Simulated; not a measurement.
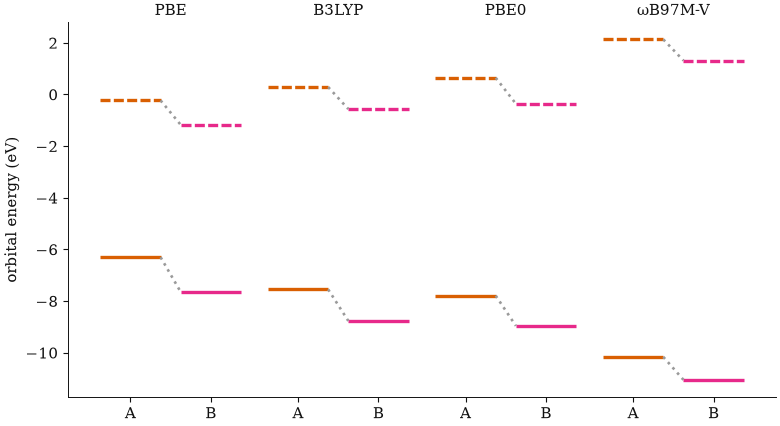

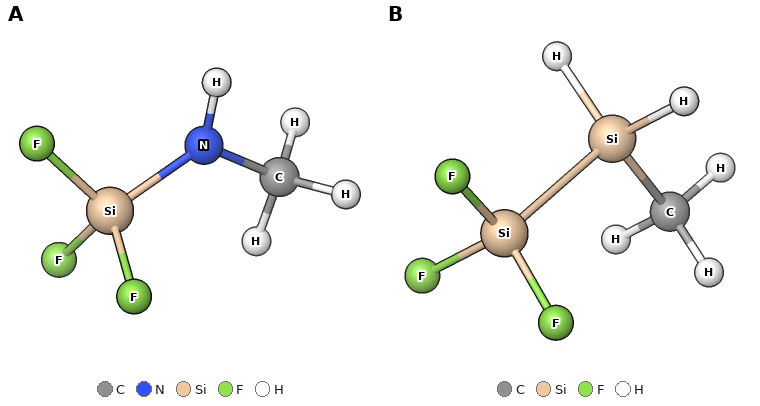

One change: A, CH₄F₃NSi (SMILES CN[Si](F)(F)F), becomes B, CH₅F₃Si₂ (SMILES C[SiH2][Si](F)(F)F). CH₄N (bound through N) on Si is replaced by CH₅Si (bound through Si). HOMO (solid) and LUMO (dashed) computed in def2-TZVPP at PBE0-D4/def2-TZVP geometries, both minima by their frequencies, gas phase. Empty levels above zero depend strongly on the basis.

What does the change do to HOMO and LUMO?

PBE: the HOMO falls by 1.35 eV, the LUMO falls by 0.94 eV, and the separation goes from 6.07 to 6.47 eV. B3LYP: the HOMO falls by 1.22 eV, the LUMO falls by 0.85 eV, and the separation goes from 7.84 to 8.20 eV. PBE0: the HOMO falls by 1.17 eV, the LUMO falls by 1.01 eV, and the separation goes from 8.44 to 8.60 eV. ωB97M-V: the HOMO falls by 0.89 eV, the LUMO falls by 0.82 eV, and the separation goes from 12.29 to 12.36 eV.

Do the functionals agree on the effect?

They agree on the direction for both levels; the HOMO shift lies between −1.35 and −0.89 eV and the LUMO shift between −1.01 and −0.82 eV, while the separations themselves differ by up to 6.2 eV between functionals.
